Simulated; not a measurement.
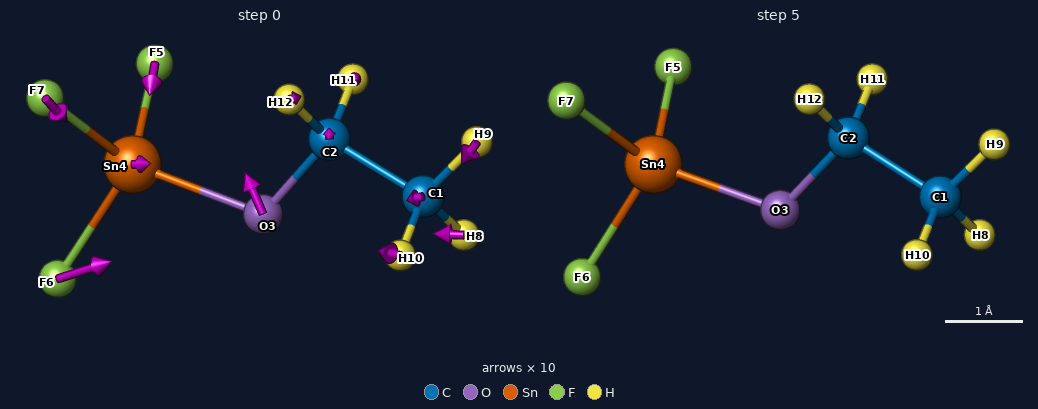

The structure of C2H5F3OSn before (left) and after (right) a relaxation, at one scale. The purple arrows give the displacements, 10 times their true length.

Style: ball-and-stick. Shown at a tilt.

The start comes from PBE-D4/def2-SVP.

Level of theory: RKS PBE0-D4/def2-TZVP. Set-up: force threshold 0.005 eV/Å; at most 150 steps.

Summarise the run.

Over 5 geometry steps the energy falls by 0.174 eV. Largest force component: 1.2 eV/Å at the start, 0.004 eV/Å at the end. The largest move after the best rigid fit is that of F6, 0.085 Å. Largest moves by element: F 0.085 Å, O 0.060 Å, H 0.042 Å, Sn 0.028 Å, C 0.026 Å. Some distances before and after: O3–Sn4 1.981 → 1.916 Å, Sn4–F6 1.932 → 1.882 Å, Sn4–F5 1.941 → 1.891 Å, C2–H11 1.114 → 1.096 Å. Bond angles that change, for instance: C2–O3–Sn4 117.5° → 120.4°. Cost: 60 s on 4 threads of Arm Neoverse V1 (shared host).
